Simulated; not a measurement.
# 3 SiF4 + 3 N2 in a periodic box: molecular dynamics

Purpose: to see how the packed molecules move, order and perhaps react. The start is relaxed first. Runs: 170 steps of 1 fs under a Langevin thermostat at 700 K; 300 steps of 1.5 fs under a Langevin thermostat at 700 K. The molecules were packed at random to 1.354 g/cm³.

All numbers below are computed with an electronic-structure code (DFT PBE+D3(BJ), plane waves, PAW, scalar-relativistic, no spin polarisation).

## Step 1: The system as given

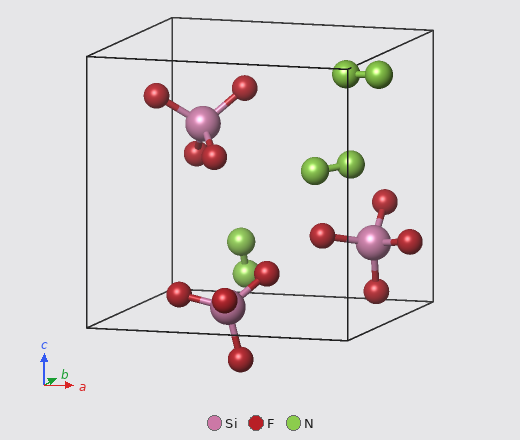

Start, viewed slightly off an axis; silicon pink, fluorine red, nitrogen green. Each atom of the cell is drawn once.

Structure file:

```xyz
21
Lattice="7.8622 0.0000 0.0000 0.0000 7.8622 0.0000 0.0000 0.0000 7.8622" Properties=species:S:1:pos:R:3 pbc="T T T"
Si    3.5454    1.5181    0.3824
F     4.3829    2.5482    1.2409
F     2.0027    1.7485    0.6403
F     3.8608    1.7316   -1.1521
F     3.9352    0.0440    0.8003
Si    1.5909    5.1918    5.0765
F     2.3156    4.0152    4.3082
F     0.3806    4.6097    5.9107
F     2.6164    5.8928    6.0545
F     1.0512    6.2493    4.0324
Si    6.6110    5.5443    1.8126
F     7.9676    4.7579    2.0144
F     6.5267    6.0770    0.3264
F     5.3935    4.5761    2.0952
F     6.5561    6.7662    2.8143
N     2.8017    5.0090    1.7394
N     2.8004    5.5299    0.7366
N     6.9868    2.3208    4.5595
N     6.1585    1.5614    4.4413
N    -0.3730    0.3713    7.4785
N     0.7122    0.0664    7.5572
```

## Step 2: Preparing the start

The input, input.yaml:

```yaml
accuracy: low
crystal:
  lattice:
    - [7.862224, 0.0, 0.0]
    - [0.0, 7.862224, 0.0]
    - [0.0, 0.0, 7.862224]
  atoms:
    - { symbol: Si, position: [0.4509431, 0.1930851, 0.048633] }
    - { symbol: F, position: [0.5574678, 0.3241042, 0.1578314] }
    - { symbol: F, position: [0.2547232, 0.2223965, 0.0814417] }
    - { symbol: F, position: [0.4910628, 0.2202489, -0.1465344] }
    - { symbol: F, position: [0.5005185, 0.005591, 0.1017934] }
    - { symbol: Si, position: [0.2023506, 0.6603432, 0.6456767] }
    - { symbol: F, position: [0.2945187, 0.510697, 0.5479585] }
    - { symbol: F, position: [0.0484071, 0.5863145, 0.7517849] }
    - { symbol: F, position: [0.3327757, 0.7495136, 0.7700782] }
    - { symbol: F, position: [0.1337009, 0.7948477, 0.5128854] }
    - { symbol: Si, position: [0.8408517, 0.7051821, 0.2305456] }
    - { symbol: F, position: [1.013403, 0.6051578, 0.2562161] }
    - { symbol: F, position: [0.8301332, 0.7729385, 0.0415166] }
    - { symbol: F, position: [0.6859985, 0.582031, 0.2664912] }
    - { symbol: F, position: [0.833872, 0.8606011, 0.3579584] }
    - { symbol: "N", position: [0.356347, 0.6370977, 0.2212321] }
    - { symbol: "N", position: [0.3561905, 0.7033496, 0.0936905] }
    - { symbol: "N", position: [0.8886604, 0.2951798, 0.5799248] }
    - { symbol: "N", position: [0.7832996, 0.198592, 0.5648879] }
    - { symbol: "N", position: [-0.0474424, 0.0472229, 0.9511987] }
    - { symbol: "N", position: [0.0905876, 0.0084436, 0.9612027] }
basis:
  ecutwfc: 420.0
kpoints:
  mp_grid: { grid: [1, 1, 1] }
hamiltonian:
  xc: pbe
  dispersion: d3bj
scf:
  occupations: { method: fermi_dirac, width: 0.05 }
  lower_state_search: "off"
relax:
  f_tol: 0.3
  max_steps: 15
  adjacent_minimum: "off"
```

Started as:

```sh
$ dft run input.yaml --threads 1 --pin off --max-ram 3072MiB --backend cpu --events-out ev --progress --plain --runs-dir out
```

What it wrote, cut to the lines that bear on the results:

```text
Warning: RAYON_NUM_THREADS=1 ignored (pool sized by the plan → 1); use --threads N
[...]
Pseudopotentials: kind: paw
Pseudopotential: Si, paw, valence charge 4, recommended cutoff 420 eV (normal), Si.paw
Pseudopotential: F, paw, valence charge 7, recommended cutoff 420 eV (normal), F.paw
Pseudopotential: N, paw, valence charge 5, recommended cutoff 420 eV (normal), N.paw
Functional definition: PBE
[...]
Crystal: 21 atoms, lattice volume = 486.000 Å³
Basis set: ecut = 420 eV, 9459 PW (Γ), exchange–correlation on 108×108×108 points (8 copies of the dense FFT grid, shifted against one another)
Bands: 84, of which v1, the nominal top of the filled ones, is band 63 counted from 1 (62 counted from 0)
Symmetry: 1 space group operations
Space group: P1 (ITA 1), of the structure as read, at distance tolerance 7.9e-5 Å
k-points: 1
[...]
SCF iter   1: F=—  HF=-13925.542594 eV  |F-HF|=—  |Δ(HF+E_count)|=         —  Δρ=2.69e-3  dr2=3.94e-2  ethr=1.77e-3  ⟨swp⟩=6.0  Hψ=357  notcnv=0  defer=9
[...]
relax step   1: F+E_penalty+E_count = -13925.56899998 eV  Δ(F+E_penalty+E_count) = +0.000e0 eV  max|allowed force component| = 3.840e0 eV/Å  Δτ_max = 0.0000 Å  (6 SCF iters, dr2 threshold 1.00e-4 eV, accepted)
[...]
relax step   3: F+E_penalty+E_count = -13926.28180467 eV  Δ(F+E_penalty+E_count) = -2.075e-1 eV  max|allowed force component| = 1.071e0 eV/Å  Δτ_max = 0.1938 Å  (7 SCF iters, dr2 threshold 1.00e-4 eV, accepted)
[...]
relax step   4: F+E_penalty+E_count = -13926.43519288 eV  Δ(F+E_penalty+E_count) = -1.534e-1 eV  max|allowed force component| = 4.441e-1 eV/Å  Δτ_max = 0.2000 Å  (7 SCF iters, dr2 threshold 1.00e-4 eV, accepted)
```

## Step 3: The output, continued: start relaxed

Output, continued:

```text
preconditioner: auto → Resta (q_TF=auto, 2.179 Å⁻¹)  ε∞=2.3  [insulator: Δε(μ)=7.568 eV  Ē_g=16.473 eV  σ=0.050 eV  W_gap=1.00  n_scr=80 (ndim 8)  ℏωp=18.9 eV  f_vac=0.415  D(μ)=0.00/eV (n_scr^D=0)  ε∞_Penn≈2.3  vacuum switching on, ρ_ref=2.0e-2 e/Å³]
relax step   5: F+E_penalty+E_count = -13926.35607830 eV  Δ(F+E_penalty+E_count) = +7.911e-2 eV  max|allowed force component| = 4.721e0 eV/Å  Δτ_max = 0.1962 Å  (9 SCF iters, rejected (line search))
preconditioner: auto → Resta (q_TF=auto, 2.179 Å⁻¹)  ε∞=2.3  [insulator: Δε(μ)=7.758 eV  Ē_g=16.594 eV  σ=0.050 eV  W_gap=1.00  n_scr=80 (ndim 8)  ℏωp=18.9 eV  f_vac=0.415  D(μ)=0.00/eV (n_scr^D=0)  ε∞_Penn≈2.3  vacuum switching on, ρ_ref=2.0e-2 e/Å³]
relax step   6: F+E_penalty+E_count = -13926.48755115 eV  Δ(F+E_penalty+E_count) = -5.236e-2 eV  max|allowed force component| = 3.076e-1 eV/Å  Δτ_max = 0.0981 Å  (9 SCF iters, accepted)
preconditioner: auto → Resta (q_TF=auto, 2.179 Å⁻¹)  ε∞=2.3  [insulator: Δε(μ)=7.748 eV  Ē_g=16.602 eV  σ=0.050 eV  W_gap=1.00  n_scr=80 (ndim 8)  ℏωp=18.9 eV  f_vac=0.414  D(μ)=0.00/eV (n_scr^D=0)  ε∞_Penn≈2.3  vacuum switching on, ρ_ref=2.0e-2 e/Å³]
relax step   7: F+E_penalty+E_count = -13926.52780671 eV  Δ(F+E_penalty+E_count) = -4.026e-2 eV  max|allowed force component| = 3.262e-1 eV/Å  Δτ_max = 0.1000 Å  (9 SCF iters, accepted)
preconditioner: auto → Resta (q_TF=auto, 2.179 Å⁻¹)  ε∞=2.3  [insulator: Δε(μ)=7.759 eV  Ē_g=16.567 eV  σ=0.050 eV  W_gap=1.00  n_scr=80 (ndim 8)  ℏωp=18.9 eV  f_vac=0.412  D(μ)=0.00/eV (n_scr^D=0)  ε∞_Penn≈2.3  vacuum switching on, ρ_ref=2.0e-2 e/Å³]
relax step   8: F+E_penalty+E_count = -13926.54796562 eV  Δ(F+E_penalty+E_count) = -2.016e-2 eV  max|allowed force component| = 2.818e0 eV/Å  Δτ_max = 0.1471 Å  (9 SCF iters, accepted)
preconditioner: auto → Resta (q_TF=auto, 2.179 Å⁻¹)  ε∞=2.3  [insulator: Δε(μ)=7.881 eV  Ē_g=16.629 eV  σ=0.050 eV  W_gap=1.00  n_scr=80 (ndim 8)  ℏωp=18.9 eV  f_vac=0.411  D(μ)=0.00/eV (n_scr^D=0)  ε∞_Penn≈2.3  vacuum switching on, ρ_ref=2.0e-2 e/Å³]
relax step   9: F+E_penalty+E_count = -13926.62049737 eV  Δ(F+E_penalty+E_count) = -7.253e-2 eV  max|allowed force component| = 5.562e-1 eV/Å  Δτ_max = 0.2000 Å  (6 SCF iters, dr2 threshold 1.00e-4 eV, accepted)
preconditioner: auto → Resta (q_TF=auto, 2.179 Å⁻¹)  ε∞=2.3  [insulator: Δε(μ)=7.882 eV  Ē_g=16.647 eV  σ=0.050 eV  W_gap=1.00  n_scr=80 (ndim 8)  ℏωp=18.9 eV  f_vac=0.410  D(μ)=0.00/eV (n_scr^D=0)  ε∞_Penn≈2.3  vacuum switching on, ρ_ref=2.0e-2 e/Å³]
relax step  10: F+E_penalty+E_count = -13926.65202336 eV  Δ(F+E_penalty+E_count) = -3.153e-2 eV  max|allowed force component| = 2.013e-1 eV/Å  Δτ_max = 0.2000 Å  (9 SCF iters, accepted)
preconditioner: auto → Resta (q_TF=auto, 2.179 Å⁻¹)  ε∞=2.3  [insulator: Δε(μ)=7.848 eV  Ē_g=16.615 eV  σ=0.050 eV  W_gap=1.00  n_scr=80 (ndim 8)  ℏωp=18.9 eV  f_vac=0.409  D(μ)=0.00/eV (n_scr^D=0)  ε∞_Penn≈2.3  vacuum switching on, ρ_ref=2.0e-2 e/Å³]
relax step  11: F+E_penalty+E_count = -13926.66362179 eV  Δ(F+E_penalty+E_count) = -1.160e-2 eV  max|allowed force component| = 1.241e0 eV/Å  Δτ_max = 0.1969 Å  (9 SCF iters, accepted)
preconditioner: auto → Resta (q_TF=auto, 2.179 Å⁻¹)  ε∞=2.3  [insulator: Δε(μ)=7.888 eV  Ē_g=16.628 eV  σ=0.050 eV  W_gap=1.00  n_scr=80 (ndim 8)  ℏωp=18.9 eV  f_vac=0.408  D(μ)=0.00/eV (n_scr^D=0)  ε∞_Penn≈2.3  vacuum switching on, ρ_ref=2.0e-2 e/Å³]
relax step  12: F+E_penalty+E_count = -13926.67565557 eV  Δ(F+E_penalty+E_count) = -1.203e-2 eV  max|allowed force component| = 9.202e-1 eV/Å  Δτ_max = 0.1363 Å  (6 SCF iters, dr2 threshold 1.00e-4 eV, accepted)
preconditioner: auto → Resta (q_TF=auto, 2.179 Å⁻¹)  ε∞=2.3  [insulator: Δε(μ)=7.967 eV  Ē_g=16.689 eV  σ=0.050 eV  W_gap=1.00  n_scr=80 (ndim 8)  ℏωp=18.9 eV  f_vac=0.409  D(μ)=0.00/eV (n_scr^D=0)  ε∞_Penn≈2.3  vacuum switching on, ρ_ref=2.0e-2 e/Å³]
relax step  13: F+E_penalty+E_count = -13926.68256492 eV  Δ(F+E_penalty+E_count) = -6.909e-3 eV  max|allowed force component| = 1.834e-1 eV/Å  Δτ_max = 0.1427 Å  (6 SCF iters, dr2 threshold 1.00e-4 eV, accepted)
preconditioner: auto → Resta (q_TF=auto, 2.179 Å⁻¹)  ε∞=2.3  [insulator: Δε(μ)=7.920 eV  Ē_g=16.684 eV  σ=0.050 eV  W_gap=1.00  n_scr=80 (ndim 8)  ℏωp=18.9 eV  f_vac=0.409  D(μ)=0.00/eV (n_scr^D=0)  ε∞_Penn≈2.3  vacuum switching on, ρ_ref=2.0e-2 e/Å³]
relax step  14: F+E_penalty+E_count = -13926.68256688 eV  Δ(F+E_penalty+E_count) = -1.959e-6 eV  max|allowed force component| = 1.828e-1 eV/Å  Δτ_max = 0.0000 Å  (5 SCF iters, accepted)
Free energy (F): -13926.682567 eV
Harris-Foulkes:  -13926.682567 eV  (|F-HF|=9.79e-10)
Internal energy: -13926.682567 eV  (E = F + TS)
E sigma→0 (E₀):  -13926.682567 eV
Fermi energy:    -1.502808 eV
--- Per-component energies (eV) ---
  E_band       = -1462.551728
  E_kinetic    = 3370.719509
  E_local      = -14212.077339  (includes V_loc(G=0)·N_el)
[...]
  E_nonlocal   = 1235.837346
  E_hartree    = 5432.368569
  E_xc         = -1467.353189
  E_vxc        = -1802.855317  (∫ρ·V_xc dr)
  E_paw        = -4710.959285  (= ΣΔE_a)
  E_vpaw       = -918.938595  (= ΣTr[D̂ρ^β])
  E_aug_tail   = 0.025607  (compensation charges beyond the density's cutoff)
  E_ewald      = -3574.295402
  E_disp       = -0.948382  (pairwise vdW)
  E_smearing   = -0.000000  (= −TS)
  E_closure    = -0.000000  (closes the sum)
  Σ components = -13926.682567   (vs F -13926.682567, Δ=0.00e0)
--- Forces (eV/Å), atoms counted from 1 ---
  atom   1  Si     0.00346669     0.00524418     0.00003464
  atom   2  F      0.00211426     0.02051026     0.02721410
  atom   3  F     -0.04449129     0.00873726     0.02733535
  atom   4  F      0.01027760     0.01807940    -0.03984902
  atom   5  F      0.02878231    -0.04623486     0.00373092
  atom   6  Si     0.13490685    -0.02730976     0.04482691
  atom   7  F      0.00050710    -0.04496248    -0.00625981
  atom   8  F     -0.07473616    -0.04166653    -0.00630542
  atom   9  F      0.01840087     0.03310033    -0.00214584
  atom  10  F     -0.11113412     0.07294826    -0.07329024
  atom  11  Si     0.04068897    -0.04222162    -0.07818213
  atom  12  F      0.03072461    -0.08013882    -0.01641515
  atom  13  F     -0.01317191    -0.02422096    -0.00675715
  atom  14  F     -0.11146569    -0.00042848     0.07668972
  atom  15  F      0.07485629     0.13481931     0.02296557
  atom  16  N      0.00579520    -0.08000026    -0.15667194
  atom  17  N      0.01125562     0.09295199     0.18277412
  atom  18  N      0.06584532     0.07601962     0.05959759
  atom  19  N     -0.07243702    -0.08376640    -0.05190021
  atom  20  N     -0.09010320     0.05780552     0.01682210
  atom  21  N      0.08990981    -0.04924203    -0.02416910
  max |Σ_I F_I| component: 4.50e-5 eV/Å
--- Relaxed structure (14 steps of the walk, 13 accepted, 0 SCFs on fresh bases) ---
  F+E_penalty+E_count = -13926.68256688 eV   max|allowed force component| = 1.828e-1 eV/Å
  atoms:
    - { symbol: Si, position: [0.4989513144147279, 0.20917517566517443, 0.04948151564453638] }
    - { symbol: F, position: [0.6276675105492434, 0.3290629686086934, 0.1457940310354155] }
    - { symbol: F, position: [0.31391961606487084, 0.23897696731261828, 0.11998808950767248] }
    - { symbol: F, position: [0.5025430159085433, 0.25011510007885546, -0.1465588278341705] }
    - { symbol: F, position: [0.5506931393958441, 0.017963838212427884, 0.08012544617617791] }
    - { symbol: Si, position: [0.18820976165227093, 0.6265702965557833, 0.6837635302731824] }
    - { symbol: F, position: [0.25383919955080186, 0.46900191386327844, 0.5790219173939176] }
    - { symbol: F, position: [0.11591395295713824, 0.5643373408315405, 0.8602943642415439] }
    - { symbol: F, position: [0.3399388886058978, 0.7531420000371002, 0.7165338763762036] }
    - { symbol: F, position: [0.042862344172381266, 0.7201098965937057, 0.5827402217852596] }
    - { symbol: Si, position: [0.8397040321267272, 0.6847161026850351, 0.21071191547446713] }
    - { symbol: F, position: [0.9666217193916907, 0.5311313400751814, 0.2302345263105683] }
    - { symbol: F, position: [0.7508928339089259, 0.6775042030972462, 0.031117013179355363] }
    - { symbol: F, position: [0.7030334110418099, 0.6763889997208415, 0.35644845183113605] }
    - { symbol: F, position: [0.9412248499866521, 0.8567814319177691, 0.22412923506194632] }
    - { symbol: N, position: [0.32793289532709463, 0.7127065522985953, 0.2654137306499278] }
    - { symbol: N, position: [0.35279214232283423, 0.6533643900171788, 0.14080067517848635] }
    - { symbol: N, position: [0.8504425509882543, 0.3262720678038881, 0.5562292905402024] }
    - { symbol: N, position: [0.764079096664935, 0.2258712573582047, 0.5107455601937616] }
    - { symbol: N, position: [-0.0712056150098767, 0.11861309093314504, 0.9197208144594861] }
    - { symbol: N, position: [0.038312839979233286, 0.04113286633373808, 0.8796780225209241] }
```

It took 42 s on 1 thread of an x86-64 CPU, shared host; peak memory 0.51 GiB.

The steps of the relaxation:

```csv
step,energy from step 1 (eV/cell),largest force component (eV/Å)
1,0.0000,3.8401
2,-0.5054,1.6911
3,-0.7128,1.0710
4,-0.8662,0.4441
5x,-0.7871,4.7212
6,-0.9186,0.3076
7,-0.9588,0.3262
8,-0.9790,2.8182
9,-1.0515,0.5562
10,-1.0830,0.2013
11,-1.0946,1.2405
12,-1.1067,0.9202
13,-1.1136,0.1834
14,-1.1136,0.1828
```

Step 1 is the start. Step 14 solves the same geometry again. 1 step was tried and not accepted (marked x).

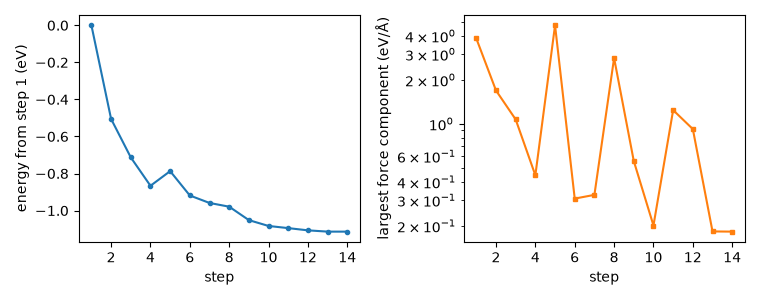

Energy and largest force along the relaxation.

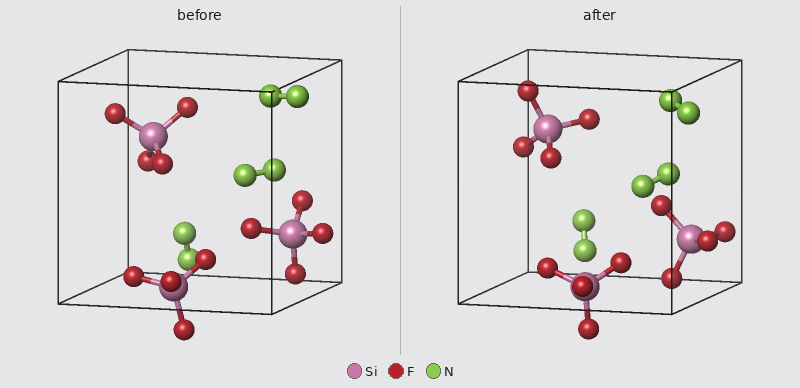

Before and after, at one scale. Each atom of the cell is drawn once.

The atom that moved most is F15, by 1.35 Å.

## Step 4: Run 1

170 steps of 1 fs under a Langevin thermostat at 700 K, from the relaxed start.

The input, input.yaml:

```yaml
accuracy: low
crystal:
  lattice:
    - [7.862224, 0.0, 0.0]
    - [0.0, 7.862224, 0.0]
    - [0.0, 0.0, 7.862224]
  atoms:
    - { symbol: Si, position: [0.49895131, 0.20917518, 0.04948152] }
    - { symbol: F, position: [0.62766751, 0.32906297, 0.14579403] }
    - { symbol: F, position: [0.31391962, 0.23897697, 0.11998809] }
    - { symbol: F, position: [0.50254302, 0.2501151, -0.14655883] }
    - { symbol: F, position: [0.55069314, 0.01796384, 0.08012545] }
    - { symbol: Si, position: [0.18820976, 0.6265703, 0.68376353] }
    - { symbol: F, position: [0.2538392, 0.46900191, 0.57902192] }
    - { symbol: F, position: [0.11591395, 0.56433734, 0.86029436] }
    - { symbol: F, position: [0.33993889, 0.753142, 0.71653388] }
    - { symbol: F, position: [0.04286234, 0.7201099, 0.58274022] }
    - { symbol: Si, position: [0.83970403, 0.6847161, 0.21071192] }
    - { symbol: F, position: [0.96662172, 0.53113134, 0.23023453] }
    - { symbol: F, position: [0.75089283, 0.6775042, 0.03111701] }
    - { symbol: F, position: [0.70303341, 0.676389, 0.35644845] }
    - { symbol: F, position: [0.94122485, 0.85678143, 0.22412924] }
    - { symbol: "N", position: [0.3279329, 0.71270655, 0.26541373] }
    - { symbol: "N", position: [0.35279214, 0.65336439, 0.14080068] }
    - { symbol: "N", position: [0.85044255, 0.32627207, 0.55622929] }
    - { symbol: "N", position: [0.7640791, 0.22587126, 0.51074556] }
    - { symbol: "N", position: [-0.07120562, 0.11861309, 0.91972081] }
    - { symbol: "N", position: [0.03831284, 0.04113287, 0.87967802] }
basis:
  ecutwfc: 420.0
kpoints:
  mp_grid: { grid: [1, 1, 1] }
hamiltonian:
  xc: pbe
  dispersion: d3bj
scf:
  occupations: { method: fermi_dirac, width: 0.05 }
  lower_state_search: "off"
md:
  timestep: 1
  n_steps: 170
  ensemble: nvt_langevin
  temperature: 700.0
  initial_velocities: maxwell_boltzmann
  seed: 779439
  friction: 0.02
```

Started as:

```sh
$ dft run input.yaml --threads 1 --pin off --max-ram 3072MiB --backend cpu --events-out ev --progress --plain --runs-dir out
```

What it wrote, cut to the lines that bear on the results:

```text
Warning: md: disabling space-group detection — thermal motion breaks the input geometry's symmetry, so no spatial operation reduces the k-mesh or symmetrises the density; time reversal is kept, so that k and −k are solved as one point where they differ and the mesh holds both, and exact [...]
Warning: RAYON_NUM_THREADS=1 ignored (pool sized by the plan → 1); use --threads N
[...]
[... 3 set-up lines as earlier in the session ...]
[...]
md step     4: t =     4.00 fs  T =   615.1 K  F+E_penalty+E_count = -13926.35370051 eV  E_kin = 1.669672 eV  (8 SCF iters)
[...]
md step     6: t =     6.00 fs  T =   559.2 K  F+E_penalty+E_count = -13926.33188863 eV  E_kin = 1.517827 eV  (6 SCF iters)
[...]
md step     8: t =     8.00 fs  T =   546.6 K  F+E_penalty+E_count = -13926.17960884 eV  E_kin = 1.483662 eV  (6 SCF iters)
md step     9: t =     9.00 fs  T =   614.1 K  F+E_penalty+E_count = -13926.06295104 eV  E_kin = 1.666818 eV  (7 SCF iters)
md step    10: t =    10.00 fs  T =   583.6 K  F+E_penalty+E_count = -13925.97931761 eV  E_kin = 1.584231 eV  (9 SCF iters)
```

## Step 5: The log goes on: dynamics from the start

Output, continued, cut to the lines that bear on the results:

```text
md step    11: t =    11.00 fs  T =   567.7 K  F+E_penalty+E_count = -13925.96891488 eV  E_kin = 1.540924 eV  (6 SCF iters)
[...]
md step    25: t =    25.00 fs  T =   589.7 K  F+E_penalty+E_count = -13925.77060584 eV  E_kin = 1.600752 eV  (7 SCF iters)
[...]
md step    39: t =    39.00 fs  T =   603.3 K  F+E_penalty+E_count = -13925.56478377 eV  E_kin = 1.637600 eV  (7 SCF iters)
[...]
  atom   3  F     -0.62522897     0.14468784     0.54540017
  atom   4  F     -1.29374080     1.50673287    -0.93184387
  atom   5  F     -0.17476649    -0.00894519     1.65803547
  atom   6  Si     2.83942406     1.56055994     1.13199077
  atom   7  F      0.21088046    -1.30935477    -0.59465723
  atom   8  F     -0.09088844     0.21826147    -0.71126581
[...]
--- MD trajectory: 170 steps, t = 0.0 → 170.0 fs ---
  final state: T = 650.9 K   F+E_penalty+E_count = -13925.20685406 eV   E_kin = 1.766929 eV
```

Run time: 7 min. Hardware: 1 thread of an x86-64 CPU, shared host; peak memory 0.53 GiB.

[end of part 1 of 3]
